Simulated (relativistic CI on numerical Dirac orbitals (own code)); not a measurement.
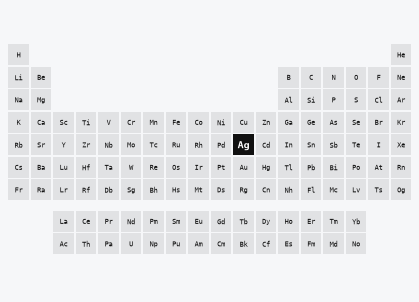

Figure 1. The place of silver in the periodic table.

Run report: Ag²⁺, relativistic CI calculation

System: Ag²⁺.
Method: Dirac-Coulomb-Breit CI, KLI orbitals optimised for each configuration, model QED (radiative potential, 1s self-energy scaled to tabulated hydrogen-like ionisation energies), numerical settings as typed (relativistic CI on numerical Dirac orbitals, in-house).

**Input file**
```
atom Ag  Z=47  charge=2  electrons=45
nucleus A=107  rms_radius_fm=4.5454
hamiltonian dirac-coulomb  breit=on  qed=on  c_scale=1
orbitals kli  potential=per-configuration
slater_scale 1
correlation none
mixing on
grid step=0.0125 r_max=67.1
scf mixing=0.4 start=green max_iterations=83 tolerance=2e-08 node_fill=0.05
configurations
  [Kr] 4d9
  [Kr] 4d8 5s
  [Kr] 4d8 5p 6s
end
```

Launched within a batch (the task file carries these settings):
```bash
python <driver script> task.json out
```

The program writes its results to a structured record and prints no log; tables and figures of this report are taken from that record.

**Outcome**

| quantity | value |
| --- | --- |
| outcome | refused by the program |
| hardware | 1 CPU thread, shared host |

**Diagnosis**

One thing in this input was made wrong on purpose: configuration. The program refused the input; the driver noted: configuration [Kr] 4d8 5p 6s has 46 electrons, the ion has 45.
